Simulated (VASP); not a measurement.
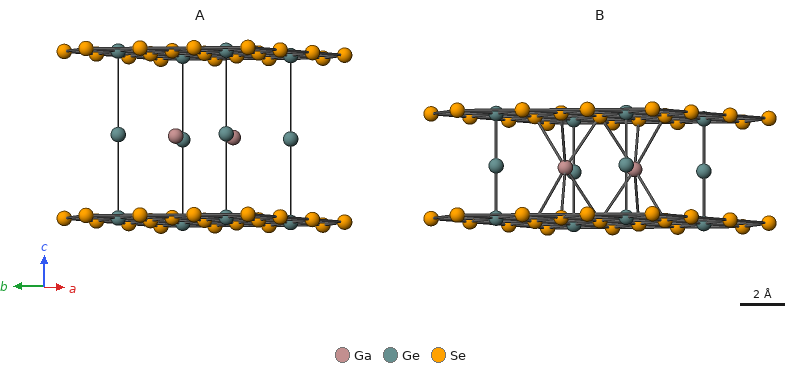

Two geometries of crystalline Ga2Ge2Se3 (a generated structure, set up in P6/mmm), drawn at one scale. One is the start of a relaxation, the other its converged end. The picture is a ball-and-stick view of the cell of the calculation, seen from a free direction.

All numbers below come from Kohn-Sham DFT of a periodic cell, PBE, VASP PAW PBE potentials, recommended (VASP 6.6.1). Set-up: plane-wave cutoff 520 eV; k-point mesh 3 × 3 × 2; occupations gaussian; smearing width 0.15 eV; no spin polarisation.

Which of the two is the end point?

Structure B is the relaxed one. The run lets cell and atoms move. The atoms keep their places relative to the cell (all moves are under 0.005 Å). Cell: a = b 4.965 → 5.982 Å (+20.5 %), c 7.645 → 4.796 Å (−37.3 %). Volume −8.9 %. Near-neighbour distances that change, for instance: Ge–Ge 3.822 → 2.398 Å, Ga–Se 4.082 → 2.955 Å, Ge–Se 2.483 → 2.991 Å, Se–Se 2.483 → 2.991 Å. New bonds form, among them: Ge–Ge (3.82 → 2.40 Å). The space group stays P6/mmm (No. 191). After 14 geometry steps the energy has fallen by 793 meV per atom. All forces vanish by symmetry, so only the cell relaxes. Pressure: 16.57 GPa at the start and −0.35 GPa at the end.

Timing: the PBE cell relaxation behind this (7 atoms in its input) took 5.9 min (wall time) on one MPI rank of Intel Xeon Platinum 8488C (Sapphire Rapids). Command: `mpirun -np 1 vasp_std > vasp.out`. The host was shared, so the time is rough.
